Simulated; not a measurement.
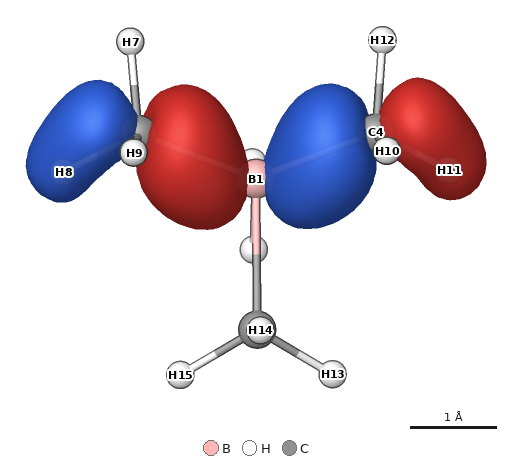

*C3H11B. The HOMO−1 at ±0.2 Å⁻³ᐟ² (blue and red are the two phases), seen at a tilt.*

A transition-state structure; geometry: PBE0-D4/def2-TZVP.

These are results of RKS PBE0-D4/def2-TZVPP, not measurements.

```xyz
15

B     0.2757    0.0679   -0.2267
H     1.1596    0.9376   -0.6118
C     1.0683   -1.1372    0.4478
C    -0.7295   -0.1470   -1.4427
H     0.5009    1.2499    0.1780
C    -0.5888    0.9453    1.0553
H     1.6737   -1.6780   -0.2849
H     1.7375   -0.8268    1.2557
H     0.3652   -1.8620    0.8738
H    -1.5503   -0.8088   -1.1434
H    -1.1820    0.7792   -1.8092
H    -0.2336   -0.6240   -2.2927
H    -1.1870    1.8095    0.7589
H    -1.2734    0.1248    1.2718
H    -0.0365    1.1699    1.9702
```

**What is the character of this orbital?**

It lies mainly on C4 (about 25 %), C3 (about 25 %), B1 (about 25 %), H8 (about 5 %) and H11 (about 5 %). Its energy is −8.50 eV.

Time and hardware: the PBE0-D4/def2-TZVPP run behind this (15 atoms in its input) took 4.8 s on 4 threads of Arm Neoverse N1. Command: `dft run in.yaml --threads 4 --pin off --events-out ev --progress --plain --max-ram 9574MiB`. The host was shared, so the time is rough. The program was a development build.
